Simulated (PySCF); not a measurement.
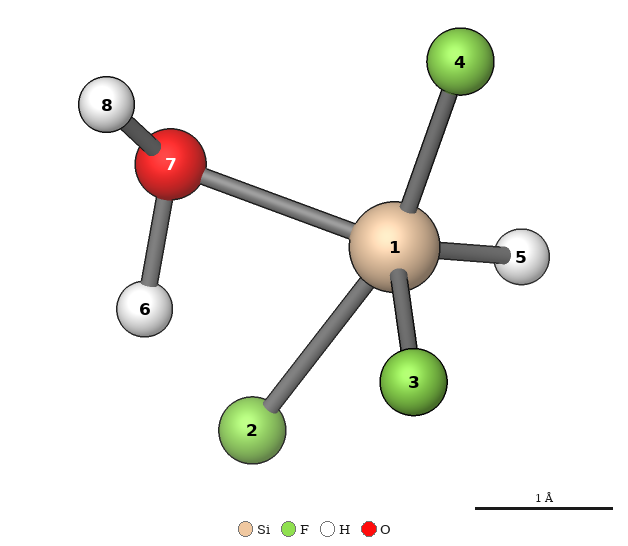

The view is orthographic, and the bar gives the scale. The computed structure is the end point of a PBE0-D4/def2-TZVP saddle-point search.

Reconstruct the coordinates (Å) as seen: x to the right, y up, z towards the viewer, origin at the mean of the atomic positions.

```xyz
8
F3H3OSi
Si   0.63  -0.02   0.06
F   -0.41  -1.36  -0.82
F    0.77  -1.01   1.29
F    1.12   1.34   0.78
H    1.56  -0.09  -1.06
H   -1.20  -0.47  -0.57
O   -1.01   0.59  -0.19
H   -1.48   1.03   0.52
```

Timing: the calculation behind this (8 atoms in its input) took 51 s (wall time) on 4 threads of Arm Neoverse V2. The host was shared with other jobs, which can slow a run.
